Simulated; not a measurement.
# Where Ca sits on Y(0001)

Ca atoms on one face of a Y(0001) slab of four planes, one for every nine atoms of the outermost plane. The atoms were relaxed with PBE. Deeper planes are drawn paler.

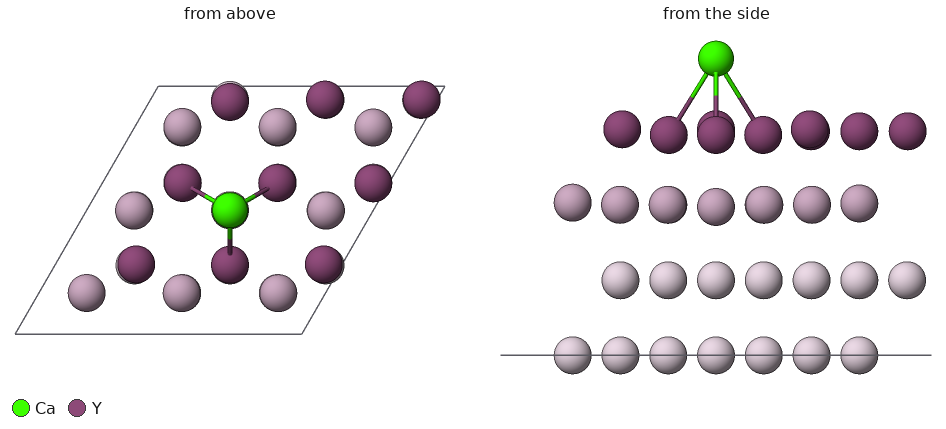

Each Ca sits in a hollow between three atoms, 2.79 Å above the outermost plane of Y, with Ca–Y distances of 3.58 Å. An atom of the second plane lies straight below, which makes it the hcp hollow. Whether another site would be lower in energy isn't told by this run.

Run time: 19 min on 8 threads of Arm Neoverse N1, shared host (relaxation of atoms, PBE, CaY36, 37 atoms, k-mesh 4×4×1, cutoff 420 eV).
